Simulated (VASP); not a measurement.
# Sound and unsound inputs on GaPPt5

Which changes to a sound input spoil a run on GaPPt5, which are harmless, and which give a warning? All runs use LDA. The start is a computed cell from the Materials Project.

Main program and level: VASP 6.6.1; LDA; plane waves and PAW (Ga_d, P, Pt).

## Step 1: Starting point

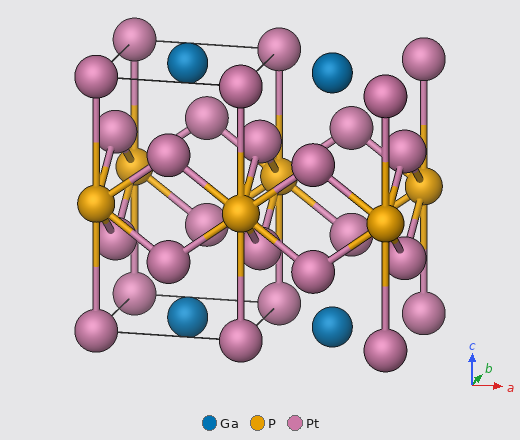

Start, viewed slightly off an axis; gallium blue, phosphorus orange, platinum pink. 2×1×1 cells are drawn. Some periodic images of atoms are drawn too.

## Step 2: Reference run

A single point writes out density, ELF and potential. LDA, the lowest rung, knows the local density alone.

Input file INCAR:

```
SYSTEM = GaPPt5
PREC = Accurate
ENCUT = 400
EDIFF = 1E-06
NELM = 100
ISMEAR = -1
SIGMA = 0.05
LREAL = .FALSE.
ALGO = Normal
GGA = CA
NBANDS = 42
LASPH = .TRUE.
LORBIT = 11
LWAVE = .FALSE.
LCHARG = .TRUE.
ISIF = 2
LELF = .TRUE.
LVHAR = .TRUE.
```

Input file POSCAR:

```
GaPPt5
1.0
    3.9176303600      0.0000000000      0.0000000000
    0.0000000000      3.9176303600      0.0000000000
    0.0000000000      0.0000000000      6.8845979100
Ga P Pt
1 1 5
Direct
    0.5000000000      0.5000000000      0.0000000000
    0.0000000000      0.0000000000      0.5000000000
    0.0000000000      0.5000000000      0.2899181300
    0.0000000000      0.5000000000      0.7100818700
    0.5000000000      0.0000000000      0.2899181300
    0.5000000000      0.0000000000      0.7100818700
    0.0000000000      0.0000000000      0.0000000000
```

Input file KPOINTS:

```
Automatic mesh
0
Gamma
6 6 4
0 0 0
```

Potentials, in the order of the species: Ga_d, P and Pt (LDA family, release 64).

On the command line:

```sh
mpirun -np 8 vasp_std
```

The log of the run:

```text
[banner, memory and clock lines left out]
running    8 mpi-ranks, on    1 nodes
 distrk:  each k-point on    8 cores,    1 groups
 distr:  one band on    1 cores,    8 groups

 POSCAR found type information on POSCAR GaP Pt
 POSCAR found :  3 types and       7 ions
|                                                                             |
|           W    W    AA    RRRRR   N    N  II  N    N   GGGG   !!!           |
|           W    W   A  A   R    R  NN   N  II  NN   N  G    G  !!!           |
|           W    W  A    A  R    R  N N  N  II  N N  N  G       !!!           |
|           W WW W  AAAAAA  RRRRR   N  N N  II  N  N N  G  GGG   !            |
|           WW  WW  A    A  R   R   N   NN  II  N   NN  G    G                |
|           W    W  A    A  R    R  N    N  II  N    N   GGGG   !!!           |
|                                                                             |
|     For optimal performance we recommend to set                             |
|       NCORE = 2 up to number-of-cores-per-socket                            |
|     NCORE specifies how many cores store one orbital (NPAR=cpu/NCORE).      |
|     This setting can greatly improve the performance of VASP for DFT.       |
|     The default, NCORE=1 might be grossly inefficient on modern             |
|     multi-core architectures or massively parallel machines. Do your        |
|     Unfortunately you need to use the default for GW and RPA                |
|     calculations (for HF NCORE is supported but not extensively tested      |
|     yet).                                                                   |
|                                                                             |

 LDA part: xc-table for (Slater(with rela. corr.)+CA(PZ))
 , standard interpolation
|                                                                             |
|           W    W    AA    RRRRR   N    N  II  N    N   GGGG   !!!           |
|           W    W   A  A   R    R  NN   N  II  NN   N  G    G  !!!           |
|           W    W  A    A  R    R  N N  N  II  N N  N  G       !!!           |
|           W WW W  AAAAAA  RRRRR   N  N N  II  N  N N  G  GGG   !            |
|           WW  WW  A    A  R   R   N   NN  II  N   NN  G    G                |
|           W    W  A    A  R    R  N    N  II  N    N   GGGG   !!!           |
|                                                                             |
|     The number of bands has been changed from the values supplied in        |
|     The orbitals not found in the WAVECAR file will be initialized with     |
|     random numbers, which is usually adequate. For correlated               |
|     calculations, however, you should redo the groundstate calculation.     |
|     I found NBANDS = 42. Now, NBANDS = 48.                                  |
|                                                                             |

 POSCAR, INCAR and KPOINTS ok, starting setup
 FFT: planning ... GRIDC
 FFT: planning ... GRID_SOFT
 FFT: planning ... GRID
 WAVECAR not read
 entering main loop
       N       E                     dE             d eps       ncg     rms          rms(c)
DAV:   1     0.505508845372E+03    0.50551E+03   -0.26148E+04  3248   0.149E+03
DAV:   2     0.615258022728E+01   -0.49936E+03   -0.46049E+03  3104   0.436E+02
DAV:   3    -0.505502264825E+02   -0.56703E+02   -0.54601E+02  3216   0.110E+02
DAV:   4    -0.526874939015E+02   -0.21373E+01   -0.21276E+01  3416   0.237E+01
DAV:   5    -0.527413987801E+02   -0.53905E-01   -0.53896E-01  3232   0.352E+00    0.280E+01
DAV:   6    -0.507457333479E+02    0.19957E+01   -0.52387E+00  3232   0.127E+01    0.142E+01
DAV:   7    -0.505952013935E+02    0.15053E+00   -0.76227E-01  3560   0.738E+00    0.598E+00
DAV:   8    -0.505200459683E+02    0.75155E-01   -0.49709E-01  3192   0.578E+00    0.248E+00
DAV:   9    -0.504848159708E+02    0.35230E-01   -0.99641E-02  3216   0.231E+00    0.472E-01
DAV:  10    -0.504841347672E+02    0.68120E-03   -0.58114E-03  3856   0.490E-01    0.215E-01
DAV:  11    -0.504841196454E+02    0.15122E-04   -0.46010E-04  3328   0.111E-01    0.474E-02
DAV:  12    -0.504841089089E+02    0.10737E-04   -0.55899E-05  3496   0.525E-02    0.189E-02
DAV:  13    -0.504841083280E+02    0.58088E-06   -0.36790E-06  3304   0.115E-02
   1 F= -.50484108E+02 E0= -.50478119E+02  d E =-.119787E-01
```

Wall time 8.4 s (8 MPI ranks of Intel Xeon 6975P-C (Granite Rapids), shared host); peak memory 1.1 GiB; 61 s of CPU time.

Lines that name or quote the potential files are left out of all logs, and their timing lines are given in words.

Parts of OUTCAR (step 2):

```text
ion  position               nearest neighbor table
   1  0.500  0.500  0.000-   7 2.77   7 2.77   7 2.77   7 2.77   3 2.80   5 2.80   6 2.80   4 2.80
                             3 2.80   4 2.80   5 2.80   6 2.80
   2  0.000  0.000  0.500-   3 2.43   4 2.43   5 2.43   6 2.43   3 2.43   4 2.43   5 2.43   6 2.43

  LATTYP: Found a simple tetragonal cell.
 ALAT       =     3.9176303600
 C/A-ratio  =     1.7573372874

 Subroutine GETGRP returns: Found 16 space group operations
 (whereof 16 operations were pure point group operations)

The static configuration has the point symmetry D_4h.

 Found     30 irreducible k-points:

   k-points           NKPTS =     30   k-points in BZ     NKDIM =     30   number of bands    NBANDS=     48

   dimension x,y,z NGX =    28 NGY =   28 NGZ =   48
   dimension x,y,z NGXF=    56 NGYF=   56 NGZF=   96

   ENCUT  =  400.0 eV  29.40 Ry    5.42 a.u.   6.39  6.39 11.23*2*pi/ulx,y,z

   NELECT =      68.0000    total number of electrons

 k-points in reciprocal lattice and weights: Automatic mesh
   0.00000000  0.00000000  0.00000000       0.007
   0.16666667  0.00000000  0.00000000       0.028
   0.33333333  0.00000000  0.00000000       0.028
   0.50000000  0.00000000  0.00000000       0.014
   0.16666667  0.16666667  0.00000000       0.028
   0.33333333  0.16666667  0.00000000       0.056
   0.50000000  0.16666667  0.00000000       0.028
   0.33333333  0.33333333  0.00000000       0.028
   0.50000000  0.33333333  0.00000000       0.028
[...]
0.50000000  0.33333333  0.50000000       0.028
   0.50000000  0.50000000  0.50000000       0.007

 average (electrostatic) potential at core
       1 -61.2050       2 -80.8350       3 -63.9027       4 -63.9027       5 -63.9027
       6 -63.9027       7 -63.5172

 E-fermi :  10.6428

 k-point     1 :       0.0000    0.0000    0.0000
  band No.  band energies     occupation
    ...
     31       9.3208      2.00000
     32       9.5664      2.00000
     33       9.5664      2.00000
     34      10.6493      0.93522
     35      10.6920      0.54442
     36      12.1156      0.00000
     37      12.1928      0.00000
     38      14.7071      0.00000
     39      14.7071      0.00000
     40      15.0769      0.00000
    ...

 k-point     2 :       0.1667    0.0000    0.0000
  band No.  band energies     occupation
    ...
     30       8.9169      2.00000
     31       9.0132      2.00000
     32       9.1422      2.00000
     33       9.4223      2.00000
     34      10.1916      1.99976
     35      11.2879      0.00000
     36      11.7923      0.00000
     37      12.9898      0.00000
     38      13.7337      0.00000
     39      14.0293      0.00000
    ...

 k-point     3 :       0.3333    0.0000    0.0000
  band No.  band energies     occupation
    ...
     30       8.4430      2.00000
     31       8.6779      2.00000
     32       8.9628      2.00000
     33       9.2010      2.00000
     34       9.7712      2.00000
     35      11.1127      0.00017
     36      11.6778      0.00000
     37      12.1980      0.00000
     38      13.5643      0.00000
     39      14.3969      0.00000
    ...

  Total       -4.9263397     -4.9263397     -4.6706418      0.0000000      0.0000000     -0.0000000
  in kB      -74.6980805    -74.6980805    -70.8209334      0.0000000      0.0000000     -0.0000000
  external PRESSURE =     -73.4056981 kB  Pullay stress =       0.0000000 kB

  energy-cutoff  :      400.00
  volume of cell :      105.66
      direct lattice vectors                 reciprocal lattice vectors
     3.917630360  0.000000000  0.000000000     0.255256343  0.000000000  0.000000000
     0.000000000  3.917630360  0.000000000     0.000000000  0.255256343  0.000000000
     0.000000000  0.000000000  6.884597910     0.000000000  0.000000000  0.145251765

 POSITION                                       TOTAL-FORCE (eV/Angst)
 -----------------------------------------------------------------------------------
      1.95882      1.95882      0.00000        -0.000000      0.000000      0.000000
      0.00000      0.00000      3.44230        -0.000000      0.000000      0.000000
      0.00000      1.95882      1.99597         0.000000     -0.000000      0.020671
      0.00000      1.95882      4.88863        -0.000000     -0.000000     -0.020671
      1.95882      0.00000      1.99597        -0.000000     -0.000000      0.020671
      1.95882      0.00000      4.88863         0.000000     -0.000000     -0.020671
      0.00000      0.00000      0.00000        -0.000000      0.000000      0.000000
 -----------------------------------------------------------------------------------
    total drift:                                0.000000      0.000000      0.000000

  FREE ENERGIE OF THE ION-ELECTRON SYSTEM (eV)
  ---------------------------------------------------
  free  energy   TOTEN  =       -50.4841083280 eV

  energy  without entropy=      -50.4721296337  energy(sigma->0) =      -50.47811898

 total charge
# of ion       s       p       d       tot
------------------------------------------
    1        0.810   0.670  10.050  11.530
    2        0.972   1.379   0.000   2.351
    3        0.631   0.623   8.182   9.435
    4        0.631   0.623   8.182   9.435
    5        0.631   0.623   8.182   9.435
    6        0.631   0.623   8.182   9.435
    7        0.615   0.555   8.190   9.360
--------------------------------------------------
tot          4.919   5.096  50.966  60.981

[... 3 further parts left out ...]
```

The k-mesh is coarse for a metal. At this level the cell is under a tension of 7.3 GPa, so at these settings it is away from equilibrium.

This step gave:

```yaml
electronic_cycles: 13
electrons: 68
bands: 48
irreducible_k_points: 30
symmetry_operations: 16
free_energy_toten: -50.4841 eV
energy_at_zero_smearing: -50.4781 eV
fermi_energy: 10.64 eV
pressure: -7.341 GPa
metallic: yes
```

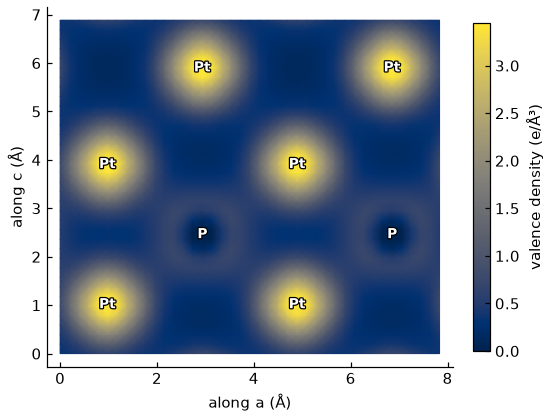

Valence density in the ac plane at fractional y = 0.000, with atoms of P and Pt within 0.2 Å of it. It is the smooth field of the valence electrons, not physical close to the nuclei. The map starts off the cell's origin, so that atoms lie inside it.

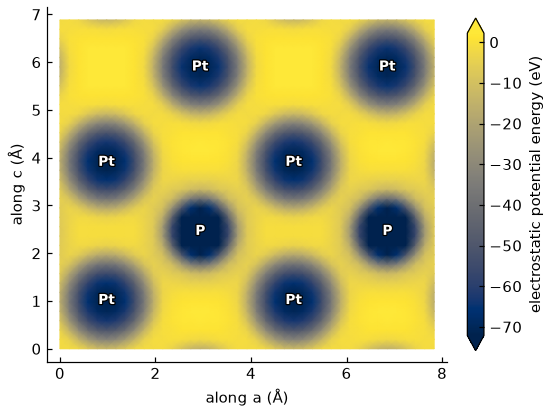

Electrostatic potential energy in the ac plane at fractional y = 0.000, with atoms of P and Pt within 0.2 Å of it. With pseudopotentials it is smooth inside the atoms' cores, unlike the true potential. The map starts off the cell's origin, so that atoms lie inside it.

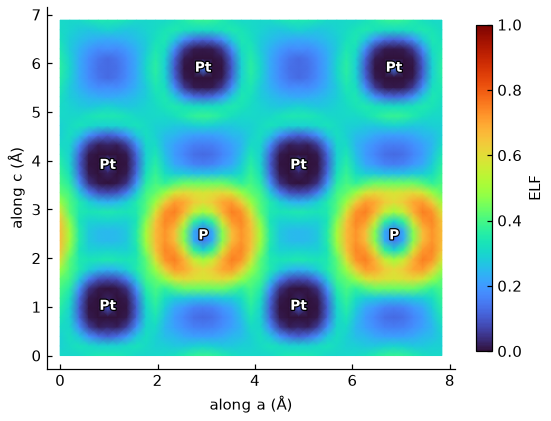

ELF in the ac plane at fractional y = 0.000, with atoms of P and Pt within 0.2 Å of it. It is the smooth field of the valence electrons, not physical close to the nuclei. The map starts off the cell's origin, so that atoms lie inside it.

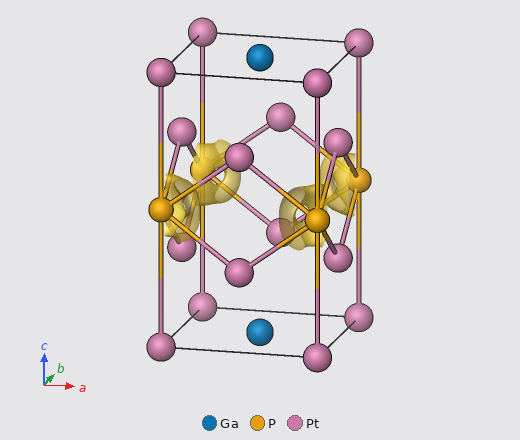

Surface of ELF = 0.67.

The pressure is -7.34 GPa and the largest force 0.021 eV/Å, so the cell is not at a minimum at these settings.

## Step 3: A single point (LDA), changed input

A single point gives energy, forces and stress at these settings. Some settings are moved from the usual, to see what they do.

Input file INCAR:

```
SYSTEM = GaPPt5
PREC = Accurate
ENCUT = 600
EDIFF = 1E-06
NELM = 100
ISMEAR = -1
SIGMA = 0.05
LREAL = .FALSE.
ALGO = Normal
GGA = CA
NBANDS = 42
LASPH = .TRUE.
LORBIT = 11
LWAVE = .FALSE.
LCHARG = .FALSE.
KPAR = 8
ISIF = 2
MAXMIX = 5
```

POSCAR is that of step 2.

Input file KPOINTS:

```
Automatic mesh
0
Gamma
8 8 5
0 0 0
```

On the command line:

```sh
mpirun -np 8 vasp_std
```

The log of the run:

```text
[banner, memory and clock lines left out]
running    8 mpi-ranks, on    1 nodes
 distrk:  each k-point on    1 cores,    8 groups
 distr:  one band on    1 cores,    1 groups

 POSCAR found type information on POSCAR GaP Pt
 POSCAR found :  3 types and       7 ions
 [... a notice as in an earlier step ...]

 LDA part: xc-table for (Slater(with rela. corr.)+CA(PZ))
 , standard interpolation
 POSCAR, INCAR and KPOINTS ok, starting setup
 FFT: planning ... GRIDC
 FFT: planning ... GRID_SOFT
 FFT: planning ... GRID
 WAVECAR not read
 entering main loop
       N       E                     dE             d eps       ncg     rms          rms(c)
DAV:   1     0.663183157634E+03    0.66318E+03   -0.34831E+04  4144   0.226E+03
DAV:   2     0.303099345848E+02   -0.63287E+03   -0.60037E+03  4116   0.588E+02
DAV:   3    -0.489577190608E+02   -0.79268E+02   -0.74809E+02  4352   0.148E+02
DAV:   4    -0.526329319851E+02   -0.36752E+01   -0.36227E+01  4312   0.341E+01
DAV:   5    -0.527430516666E+02   -0.11012E+00   -0.10988E+00  4982   0.557E+00    0.281E+01
DAV:   6    -0.507498562121E+02    0.19932E+01   -0.69808E+00  4210   0.146E+01    0.141E+01
DAV:   7    -0.506006233599E+02    0.14923E+00   -0.99331E-01  4766   0.851E+00    0.602E+00
DAV:   8    -0.505210015061E+02    0.79622E-01   -0.63473E-01  4066   0.665E+00    0.243E+00
DAV:   9    -0.504915885150E+02    0.29413E-01   -0.10852E-01  4144   0.254E+00    0.446E-01
DAV:  10    -0.504911088057E+02    0.47971E-03   -0.81733E-03  5066   0.611E-01    0.221E-01
DAV:  11    -0.504910692603E+02    0.39545E-04   -0.94323E-04  4288   0.211E-01    0.135E-01
DAV:  12    -0.504910509274E+02    0.18333E-04   -0.33994E-04  4034   0.149E-01    0.779E-02
DAV:  13    -0.504910337232E+02    0.17204E-04   -0.69536E-05  4304   0.672E-02    0.157E-02
DAV:  14    -0.504910340944E+02   -0.37119E-06   -0.45867E-06  4198   0.110E-02
   1 F= -.50491034E+02 E0= -.50487278E+02  d E =-.751214E-02
```

The job ended after 18 s (8 MPI ranks; peak memory 2.8 GiB).

From OUTCAR (step 3):

```text
The static configuration has the point symmetry D_4h.

 Found     45 irreducible k-points:

   k-points           NKPTS =     45   k-points in BZ     NKDIM =     45   number of bands    NBANDS=     42

   dimension x,y,z NGX =    32 NGY =   32 NGZ =   56
   dimension x,y,z NGXF=    64 NGYF=   64 NGZF=  112

   ENCUT  =  600.0 eV  44.10 Ry    6.64 a.u.   7.82  7.82 13.75*2*pi/ulx,y,z

   NELECT =      68.0000    total number of electrons

 E-fermi :  10.5867

 k-point     1 :       0.0000    0.0000    0.0000
  band No.  band energies     occupation
    ...
     29       9.1580      2.00000
     30       9.1722      2.00000
     31       9.3209      2.00000
     32       9.5664      2.00000
     33       9.5664      2.00000
     34      10.6507      0.43544
     35      10.6935      0.21154
     36      12.1144      0.00000
     37      12.1928      0.00000
     38      14.7078      0.00000
    ...

 k-point     2 :       0.1250    0.0000    0.0000
  band No.  band energies     occupation
    ...
     30       9.0723      2.00000
     31       9.1469      2.00000
     32       9.3046      2.00000
     33       9.4271      2.00000
     34      10.3683      1.97496
     35      11.0587      0.00016
     36      11.9194      0.00000
     37      12.6859      0.00000
     38      14.2171      0.00000
     39      14.3793      0.00000
    ...

  Total       -4.8814791     -4.8814791     -4.7288491      0.0000000      0.0000000     -0.0000000
  in kB      -74.0178599    -74.0178599    -71.7035306      0.0000000      0.0000000     -0.0000000
  external PRESSURE =     -73.2464168 kB  Pullay stress =       0.0000000 kB

  energy-cutoff  :      600.00
  volume of cell :      105.66
      direct lattice vectors                 reciprocal lattice vectors
     3.917630360  0.000000000  0.000000000     0.255256343  0.000000000  0.000000000
     0.000000000  3.917630360  0.000000000     0.000000000  0.255256343  0.000000000
     0.000000000  0.000000000  6.884597910     0.000000000  0.000000000  0.145251765

 POSITION                                       TOTAL-FORCE (eV/Angst)
 -----------------------------------------------------------------------------------
      1.95882      1.95882      0.00000        -0.000000      0.000000      0.000000
      0.00000      0.00000      3.44230        -0.000000      0.000000      0.000000
      0.00000      1.95882      1.99597        -0.000000      0.000000      0.009436
      0.00000      1.95882      4.88863         0.000000      0.000000     -0.009436
      1.95882      0.00000      1.99597        -0.000000     -0.000000      0.009436
      1.95882      0.00000      4.88863        -0.000000     -0.000000     -0.009436
      0.00000      0.00000      0.00000        -0.000000      0.000000      0.000000
 -----------------------------------------------------------------------------------
    total drift:                                0.000000     -0.000000     -0.000000

  FREE ENERGIE OF THE ION-ELECTRON SYSTEM (eV)
  ---------------------------------------------------
  free  energy   TOTEN  =       -50.4910340944 eV

  energy  without entropy=      -50.4835219513  energy(sigma->0) =      -50.48727802

 total charge
# of ion       s       p       d       tot
------------------------------------------
    1        0.809   0.670  10.050  11.529
    2        0.970   1.381   0.000   2.351
    3        0.630   0.624   8.183   9.437
    4        0.630   0.624   8.183   9.437
    5        0.630   0.624   8.183   9.437
    6        0.630   0.624   8.183   9.437
    7        0.613   0.558   8.189   9.359
--------------------------------------------------
tot          4.913   5.103  50.971  60.987

[... 3 parts as in an earlier step ...]

[... 6 further parts left out ...]
```

MAXMIX acts on the way to self-consistency or on speed; a fully converged result doesn't depend on them, though slow mixing can meet EDIFF with the stress still off.

Numbers from this step:

```yaml
electronic_cycles: 14
bands: 42
irreducible_k_points: 45
free_energy_toten: -50.4910 eV
energy_at_zero_smearing: -50.4873 eV
fermi_energy: 10.59 eV
pressure: -7.325 GPa
```

Against the reference run the energy at zero smearing moves by -1.31 meV an atom and the pressure by +0.02 GPa.

(Part 1 of 4 ends here.)

[Lines on the potential files, build, host, timing and source positions are cut from VASP's logs without a mark.]

[Logs are printed without paths, hosts, clocks, repeated set-up lines and the standing remarks that a program may print on its own settings, such as how far it seeks lower states.]

[Hosts, paths, dates, database ids (printed as entryN), source tags and the programs' standing remarks are cut or masked in the printed files.]

[A measured line is paired with the nearest computed mode of its activity, which favours agreement.]

[In band tables of VASP the shares of atoms and orbitals are scaled to a sum of 1 inside the atoms' spheres.]
